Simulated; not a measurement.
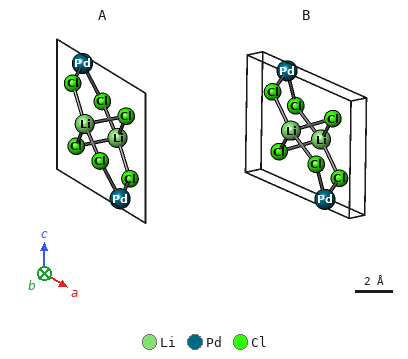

Two geometries of crystalline LiPdCl$_{3}$ (built on the CoNiO3-2 type type), drawn at one scale. One is the start of a relaxation, the other its converged end. A ball-and-stick model of the cell of the calculation, seen along the b axis.

These are results of an electronic-structure code, DFT, PBEsol, plane waves, PAW, not measurements. Settings: plane-wave cutoff 420 eV; k-point mesh 4 × 4 × 4; occupations fermi dirac; smearing width 0.03 eV; no spin polarisation; cell and atoms relaxed; force threshold 0.01 eV/Å; at most 120 steps.

Q: Which geometry has the lower energy?

A: Structure B is the relaxed one. Over 22 accepted moves (26 points after the start) the energy falls by 328 meV per atom. The largest force component goes from 0.87 to 0.0037 eV/Å. Pressure: −7.00 GPa at the start and 0.01 GPa at the end. The line search rejected the trial steps at points 12, 22 of the run. At 2 points the geometry stayed and the basis and grid were re-selected for the new cell (energy shift of 1.5 meV per atom at most each time). The largest moves relative to the cell, 0.41 Å, are those of Cl atoms. Largest moves by element: Cl 0.41 Å, Pd 0.35 Å, Li 0.17 Å. The volume changes by −6.6 %, with a 6.536 → 7.215 Å (+10.4 %), b 6.537 → 6.347 Å (−2.9 %), c 7.136 → 6.448 Å (−9.6 %), α 90.4° → 93.9°, β 116.8° → 108.7°, γ 119.3° → 126.4°. Among the contacts that change: Cl–Pd 2.693 → 3.479 Å, Cl–Pd 2.869 → 2.277 Å, Cl–Pd 2.827 → 2.312 Å, Cl–Pd 2.865 → 3.355 Å. Bond angles that change, for instance: Cl–Pd–Cl 161.0° → 178.5°, Li–Cl–Li 96.7° → 81.4°, Cl–Li–Cl 83.4° → 98.6°. Within 0.06 Å the space group is P-1 at the start and P-1 at the end; at a tighter tolerance small leftover displacements or strains of the cell lower it. Cost: 3.5 min on 4 threads of Arm Neoverse V2, with other jobs on the host, peak memory 0.74 GiB.
